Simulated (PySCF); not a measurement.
# C4H9Si (SMILES [CH2]C(=C)C[SiH3]) (doublet): what the fields show

```xyz
14

C    -1.5763   -1.0052   -0.1563
C    -0.8284    0.0966    0.1945
C    -1.2625    1.3768   -0.0692
C     0.5084   -0.1030    0.8442
Si    1.8862   -0.2189   -0.4694
H    -2.5312   -0.8983   -0.6387
H    -1.2342   -2.0034    0.0486
H    -0.6764    2.2351    0.2052
H    -2.2062    1.5553   -0.5525
H     0.7197    0.7266    1.5193
H     0.4974   -1.0145    1.4423
H     1.6131   -1.3497   -1.3567
H     1.9226    1.0207   -1.2464
H     3.1669   -0.4185    0.2129
```

Geometry: GFN2-xTB.

Computed with UKS B3LYP, pcH-1 on C H Si, non-relativistic, mean-field spin-orbit, GIAO (PySCF 2.14.0, density-fitted response routines).

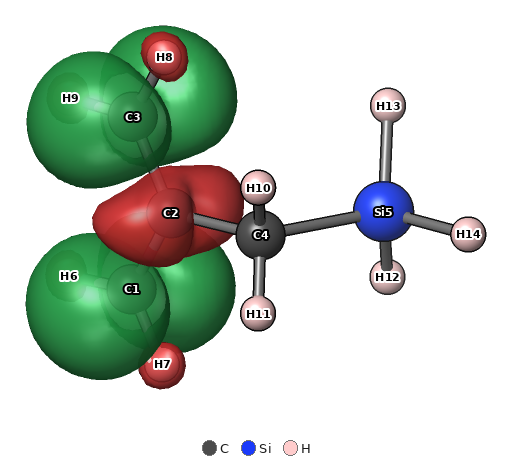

Figure 1. Isosurfaces of the spin density at +0.015 (green) and −0.015 e/Å³ (red), seen at a tilt.

**Where is the unpaired spin?**

The unpaired spin (1 electron) lies mostly on C1 (about 0.5) and C3 (about 0.5), in electrons by Hirshfeld's partition.

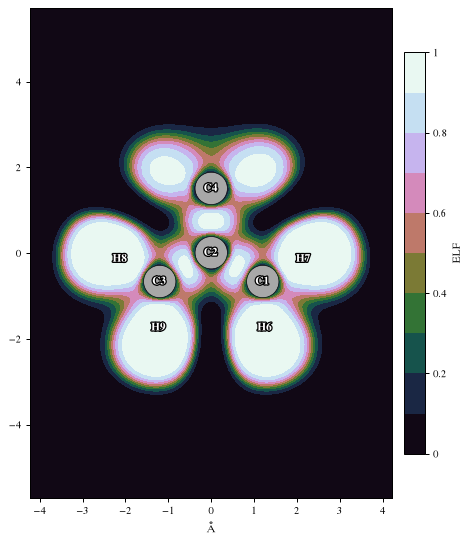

Figure 2. Electron localisation function on the plane of atoms H6, C1 and H7. Grey discs cover the atomic cores.

**What does the map show?**

Atoms in the plane: C and H.
C–C (1.38 Å): the ELF peaks at about 0.95 between the atoms (a covalent bond).
C–H (1.07 Å): the ELF climbs to about 1 towards the hydrogen, as it does in any bond to H: an ordinary covalent bond to hydrogen.
C–C (1.50 Å): the ELF peaks at about 0.95 between the atoms; a shared electron pair.

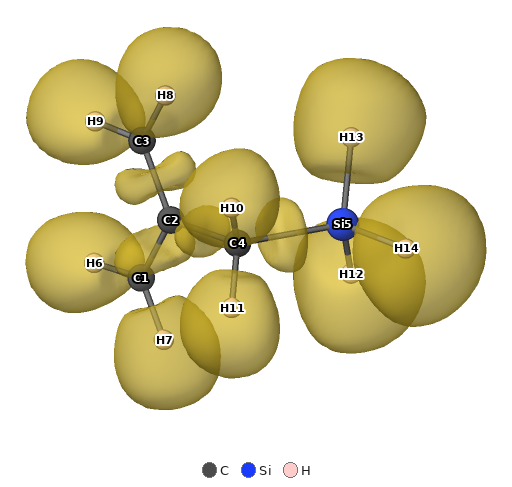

Figure 3. Isosurface of the ELF at 0.8 (yellow), seen at a tilt. Core shells and regions of very low density are left out.

**Where are the electrons localised?**

The ELF exceeds this value in three regions between bonded C–C atoms (shared pairs), one region between bonded C–Si atoms (shared pairs) and nine regions around hydrogen nuclei. Profiles from the grid: C–Si (1.91 Å): the ELF peaks at about 0.95 between the atoms; a covalent bond.

Time and hardware: the PySCF run behind this (14 atoms in its input) took 31 s on one thread of AMD EPYC 7B13, with a peak memory of 0.86 GiB. The host was shared with other jobs.
